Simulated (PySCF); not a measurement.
# A workflow on CH4OSSi (SMILES O[SiH2]C=S)

Aim: a geometry optimisation (BHLYP/cc-pVDZ), then a single-point energy (CCSD(T)/6-31G), then the charge distribution (B97-D-D3(0)/aug-cc-pVTZ) of CH4OSSi. The job is set up through a Python script.

The results are computed with PySCF 2.14.0.

1 further run of the same task is left out (for a faulty analytic Hessian).

**1. The system as given**

CH4OSSi has 8 atoms, charge 0, and is taken as a singlet. SMILES: `O[SiH2]C=S`. The shape comes from a force field and isn't a relaxed structure. This is one conformer, not always the lowest. The run starts from this shape.

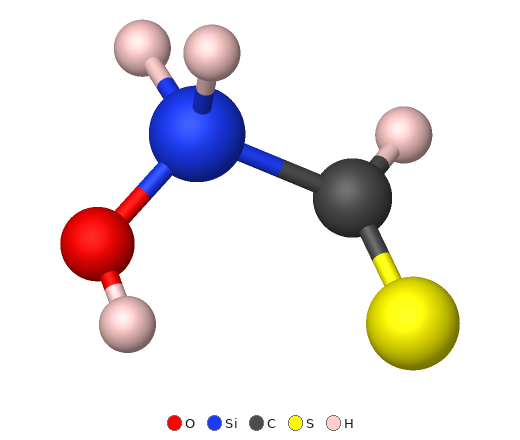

The structure, seen from a chosen angle (oxygen red, silicon blue, carbon dark grey, sulfur yellow, hydrogen pink).

**2. A structure relaxation at BHLYP/cc-pVDZ (sfX2C, density fitting) (run 1)**

Input file calc.py:

```python
from pyscf import gto, dft
from pyscf.geomopt.geometric_solver import kernel as optimise

molecule = gto.M(
    atom=[
    ('O', (-1.371100, 1.000900, -0.192900)),
    ('Si', (0.172800, 0.678000, 0.088500)),
    ('C', (0.587600, -1.114400, -0.205800)),
    ('S', (-0.427500, -2.284800, 0.169100)),
    ('H', (-2.045300, 0.325200, -0.019600)),
    ('H', (0.476400, 1.089700, 1.485900)),
    ('H', (1.035500, 1.545500, -0.779700)),
    ('H', (1.663700, -1.297200, -0.601200)),
],
    max_memory=1860,
    verbose=3,
    spin=0,
    charge=0,
    basis='cc-pvdz',
)

mf = dft.RKS(molecule, xc='bhandhlyp')
mf = mf.x2c()
mf = mf.density_fit()
converged, mol_eq = optimise(mf, maxsteps=100)
print('converged:', converged)
print(mol_eq.tostring())

mf.reset(mol_eq)
molecule = mol_eq
mf.kernel()
e_tot = mf.e_tot
print('E = %.10f Eh' % e_tot)
```

Started as:

```console
OMP_NUM_THREADS=1 python calc.py
```

Standard output:

```text
maxiter                   100
[... 42 lines left out ...]
> Will converge when all 5 criteria are reached:
[... 28 lines left out ...]
Step    0 : Gradient = 3.440e-02/5.495e-02 (rms/max) Energy = -804.9162738237
[... 52 lines left out ...]
converged SCF energy = -804.92556492796
[... 62 lines left out ...]
converged SCF energy = -804.926256155483
[... 62 lines left out ...]
converged SCF energy = -804.926767054827
[... 62 lines left out ...]
converged SCF energy = -804.926926030395
[... 53 lines left out ...]
Converged! =D
[... 1 line left out ...]
converged: True
O          -1.44987796        0.94772827        0.06343151
Si          0.20187818        0.77279902        0.10734156
C           0.59495016       -1.06863049       -0.12971404
[... 4 lines of this table left out ...]
H           1.63359795       -1.41409451       -0.13434679
converged SCF energy = -804.926927529507
E = -804.9269275295 Eh
```

Run time: 68 s. Hardware: 1 thread of AMD EPYC 9B45 (Zen 5), shared host; peak memory 0.84 GiB.

Step by step:

```tsv
step	energy from the first frame kept (eV)	largest force (eV/Å)
0	0.0000	2.8255
1	-0.2140	0.5124
2	-0.2359	0.5170
3	-0.2528	0.1798
4	-0.2588	0.1365
5	-0.2660	0.1516
6	-0.2716	0.1770
7	-0.2782	0.1283
8	-0.2818	0.0827
9	-0.2855	0.1080
10	-0.2885	0.1002
11	-0.2897	0.0420
12	-0.2899	0.0127
13	-0.2899	0.0041
14	-0.2899	0.0014
```

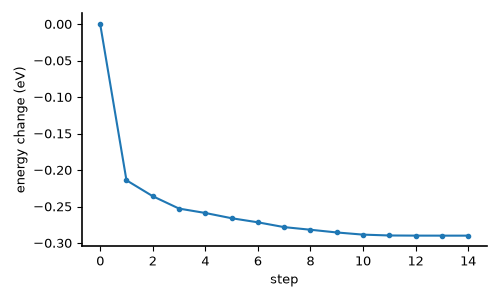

Energy along the run.

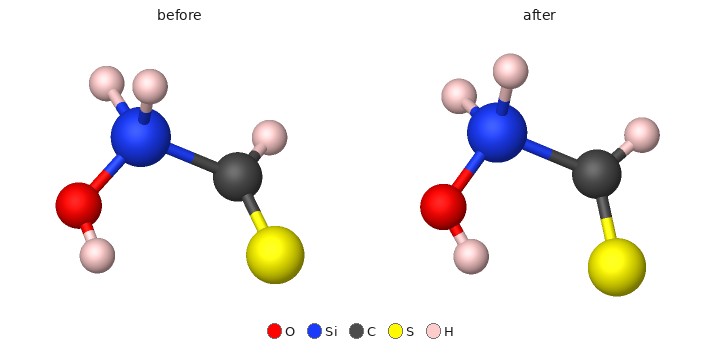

Before and after, at one scale.

After the run. Bond lengths: O1–Si2 1.662 Å, Si2–C3 1.898 Å, C3–S4 1.620 Å, O1–H5 0.961 Å, Si2–H6 1.483 Å, Si2–H7 1.483 Å, C3–H8 1.095 Å. Angles: O1–Si2–C3 107.7°, Si2–C3–S4 121.2°, O1–Si2–H6 111.2°, O1–Si2–H7 111.2°, C3–Si2–H6 108.4°, C3–Si2–H7 108.4°, Si2–O1–H5 112.6°, Si2–C3–H8 120.2°, S4–C3–H8 118.6°, H6–Si2–H7 109.7°.

**3. A single-point energy at CCSD(T)/6-31G (run 3)**

Input file input.py:

```python
from pyscf import gto, scf, cc

mol = gto.M(
    atom=[
    ('O', (-1.449878, 0.947728, 0.063432)),
    ('Si', (0.201878, 0.772799, 0.107342)),
    ('C', (0.594950, -1.068630, -0.129714)),
    ('S', (-0.585897, -2.159253, -0.328487)),
    ('H', (-1.905700, 0.111966, -0.070200)),
    ('H', (0.752508, 1.205449, 1.414200)),
    ('H', (0.851345, 1.535396, -0.985766)),
    ('H', (1.633598, -1.414095, -0.134347)),
],
    basis='6-31g',
    verbose=4,
    spin=0,
    charge=0,
    max_memory=1860,
)

mf = scf.RHF(mol)
mf.kernel()

mycc = cc.CCSD(mf, frozen=12)
mycc.kernel()
e_t = mycc.ccsd_t()
etot = mycc.e_tot + e_t
print('E(%s) = %.9f' % ('CCSD(T)', etot))
dip = mf.dip_moment()
pop, q = mf.mulliken_pop()
```

Started as:

```console
OMP_NUM_THREADS=1 python input.py
```

Standard output:

```text
PySCF version 2.14.0

[... 62 lines left out ...]
converged SCF energy = -801.355339297253
[... 12 lines left out ...]
Init t2, MP2 energy = -801.679790691255  E_corr(MP2) -0.324451394001904
[... 11 lines left out ...]
CCSD converged
[... 3 lines left out ...]
Dipole moment(X, Y, Z, Debye):  2.64884, -0.40957,  0.05306
[... 61 lines left out ...]
charge of    7H =      0.24421
```

Run time: 1.2 s. Hardware: 1 thread of AMD EPYC 9B45 (Zen 5), shared host; peak memory 0.14 GiB.

**4. The charge distribution at B97-D-D3(0)/aug-cc-pVTZ (density fitting with cc-pvdz-jkfit) (run 4)**

Input file run.py:

```python
# O[SiH2]C=S
import numpy
from pyscf import gto, scf, dft, lo

mol = gto.M(
    atom=[
    ('O', (-1.449878, 0.947728, 0.063432)),
    ('Si', (0.201878, 0.772799, 0.107342)),
    ('C', (0.594950, -1.068630, -0.129714)),
    ('S', (-0.585897, -2.159253, -0.328487)),
    ('H', (-1.905700, 0.111966, -0.070200)),
    ('H', (0.752508, 1.205449, 1.414200)),
    ('H', (0.851345, 1.535396, -0.985766)),
    ('H', (1.633598, -1.414095, -0.134347)),
],
    charge=0,
    basis='aug-cc-pvtz',
    max_memory=1860,
    verbose=4,
)

calc0 = dft.RKS(mol, xc='b97-d')
calc0 = calc0.density_fit(auxbasis='cc-pvdz-jkfit')
calc0.disp = 'd3zero'
calc0.kernel()

e_final = calc0.e_tot
print(f'total energy: {e_final:.8f} hartree')
calc0.analyze()
quad = calc0.quad_moment()
occ = calc0.mo_coeff[:, calc0.mo_occ > 0]
iaos = lo.vec_lowdin(lo.iao.iao(mol, occ), calc0.get_ovlp())
c = iaos.T @ calc0.get_ovlp() @ occ
pop_iao, q_iao = scf.hf.mulliken_pop(lo.iao.reference_mol(mol), (c * calc0.mo_occ[calc0.mo_occ > 0]) @ c.T, numpy.eye(c.shape[0]), verbose=0)
print('IAO charges', numpy.round(q_iao, 4))
```

Started as:

```console
OMP_NUM_THREADS=1 python run.py
```

Standard output:

```text
PySCF version 2.14.0

[... 96 lines left out ...]
MO #5   energy= -7.7380975282688   occ= 2
[... 34 lines left out ...]
MO #40  energy= 0.0835476270991619 occ= 0
[... 34 lines left out ...]
MO #75  energy= 0.363461791603528  occ= 0
[... 34 lines left out ...]
MO #110 energy= 0.739860993514142  occ= 0
[... 34 lines left out ...]
MO #145 energy= 1.17914640039893   occ= 0
[... 34 lines left out ...]
MO #180 energy= 1.83881479852121   occ= 0
[... 34 lines left out ...]
MO #215 energy= 2.93551375785491   occ= 0
[... 34 lines left out ...]
MO #250 energy= 4.23932572158633   occ= 0
[... 329 lines left out ...]
Dipole moment(X, Y, Z, Debye):  1.49693, -0.23598,  0.02934
[... 2 lines left out ...]
IAO charges [-0.8007  1.0187 -0.4791  0.0188  0.3648 -0.143  -0.143   0.1633]
```

Run time: 18 s. Hardware: 1 thread of AMD EPYC 9B45 (Zen 5), shared host; peak memory 0.88 GiB.

Atomic charges (e):

```tsv
atom	Mulliken	IAO
O1	-0.515	-0.801
Si2	+0.960	+1.019
C3	-0.287	-0.479
S4	-0.185	+0.019
H5	+0.132	+0.365
H6	-0.160	-0.143
H7	-0.160	-0.143
H8	+0.216	+0.163
```

**5. Summary of results**

| quantity | value |
| --- | --- |
| run 1, BHLYP/cc-pVDZ: total energy at the end | -804.92693 Eh |
| run 1, BHLYP/cc-pVDZ: dipole moment | 1.53 D |
| run 1, BHLYP/cc-pVDZ: HOMO energy | -7.81 eV |
| run 1, BHLYP/cc-pVDZ: LUMO energy | -1.70 eV |
| run 1, BHLYP/cc-pVDZ: HOMO–LUMO gap | 6.11 eV |
| run 3, CCSD(T)/6-31G: total energy | -801.71693 Eh |
| run 3, CCSD(T)/6-31G: dipole moment (Hartree–Fock density) | 2.68 D |
| run 3, CCSD(T)/6-31G: HOMO energy (Hartree–Fock orbitals) | -9.87 eV |
| run 3, CCSD(T)/6-31G: LUMO energy (Hartree–Fock orbitals) | 0.58 eV |
| run 3, CCSD(T)/6-31G: HOMO–LUMO gap (Hartree–Fock orbitals) | 10.45 eV |
| run 3, CCSD(T)/6-31G: correlation energy (12 core orbitals frozen) | -361.6 mEh |
| run 3, CCSD(T)/6-31G: (T) correction | -8.81 mEh |
| run 3, CCSD(T)/6-31G: T1 diagnostic | 0.016 |
| run 4, B97-D-D3(0)/aug-cc-pVTZ: total energy | -803.44806 Eh |
| run 4, B97-D-D3(0)/aug-cc-pVTZ: dipole moment | 1.52 D |
| run 4, B97-D-D3(0)/aug-cc-pVTZ: HOMO energy | -5.68 eV |
| run 4, B97-D-D3(0)/aug-cc-pVTZ: LUMO energy | -3.86 eV |
| run 4, B97-D-D3(0)/aug-cc-pVTZ: HOMO–LUMO gap | 1.82 eV |
| run 4, B97-D-D3(0)/aug-cc-pVTZ: dispersion energy | -20.29 kJ/mol |

In words: The optimisation (run 1, BHLYP/cc-pVDZ) took 14 steps and changed the energy by -0.290 eV. Mulliken charges (run 3, CCSD(T)/6-31G) of the mean-field density run from -0.96 on O1 to +1.35 on Si2. The triples (run 3, CCSD(T)/6-31G) make up 2.4 % of the correlation energy. Mulliken charges (run 4, B97-D-D3(0)/aug-cc-pVTZ) run from -0.52 on O1 to +0.96 on Si2; in a basis this large or diffuse they mean little.
